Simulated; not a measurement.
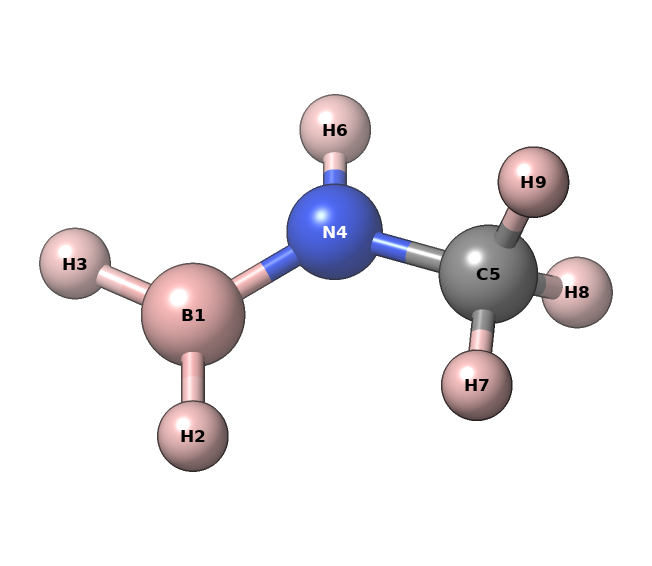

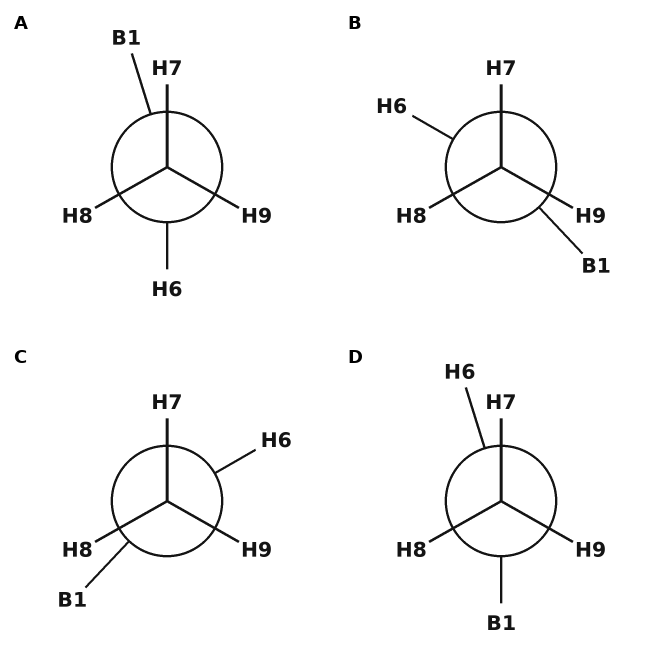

Depth is shown by fading: the farther an atom, the more it takes the colour of the background. Bonds that would overlap in a projection are set slightly apart. The computed structure is the end point of a PBE0-D4/def2-TZVP optimisation.

Which Newman projection shows the view along C5–N4, with C5 in front?

A. The torsion angle H7–C5–N4–B1 is 0°, synperiplanar (eclipsed).

Cost: the PBE0-D4/def2-TZVP relaxation behind this (9 atoms in its input) took 5.5 s of wall time on 4 threads (processor not recorded). The program was a development build.
